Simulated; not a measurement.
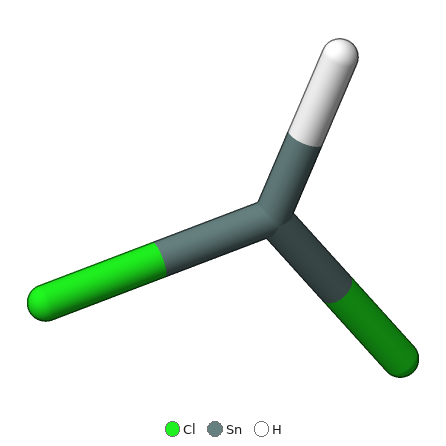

State: charge +1, singlet. The geometry was computed by an optimisation with PBE0-D4/def2-TZVP. No frequency run is at hand to confirm it as a minimum. Properties computed with RKS PBE0-D4/def2-TZVPP, core potentials on Sn.

> What is the HOMO energy (Kohn–Sham orbital)?

−15.05 eV.

> Give the HOMO–LUMO gap at this level.

6.27 eV.

Timing: the PBE0-D4/def2-TZVPP run behind this (4 atoms in its input) took 2.3 s (wall time) on 2 threads of Arm Neoverse V1. The host was shared with other jobs. The program was a development build.
